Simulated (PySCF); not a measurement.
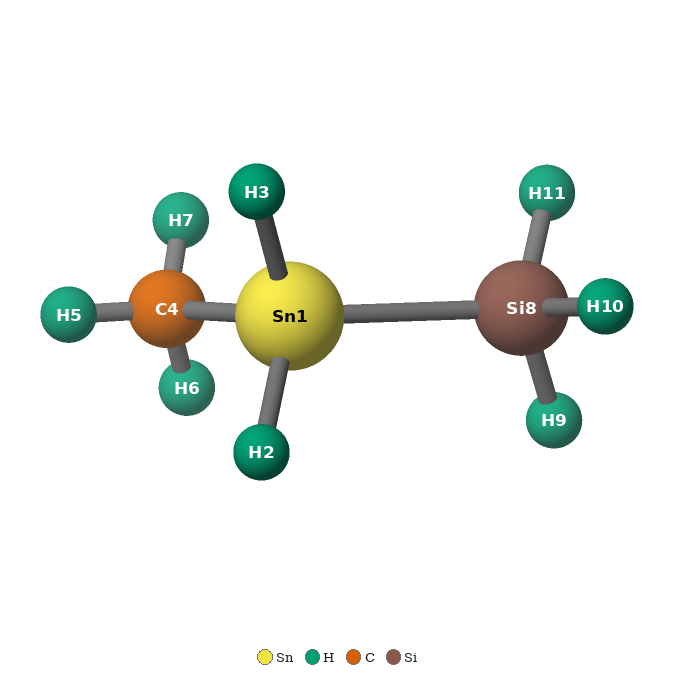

The atoms are numbered. Computed geometry: PBE0-D3(BJ)/def2-SVP optimisation. No frequency run is at hand to confirm it as a minimum.

What are the angles H2–Sn1–C4, H2–Sn1–Si8, C4–Sn1–Si8, Sn1–C4–H5, Sn1–C4–H6, Sn1–C4–H7, Sn1–Si8–H9, Sn1–Si8–H10, Sn1–Si8–H11?

```
      angle  degrees
  H2–Sn1–C4    109.1
 H2–Sn1–Si8    109.6
 C4–Sn1–Si8    111.3
  Sn1–C4–H5    109.8
  Sn1–C4–H6    110.0
  Sn1–C4–H7    110.0
 Sn1–Si8–H9    110.4
Sn1–Si8–H10    110.7
Sn1–Si8–H11    110.6
```

Run time: the PBE0-D3(BJ)/def2-SVP geometry optimisation behind this (11 atoms in its input) took 27 s of wall time on one thread (processor not recorded).
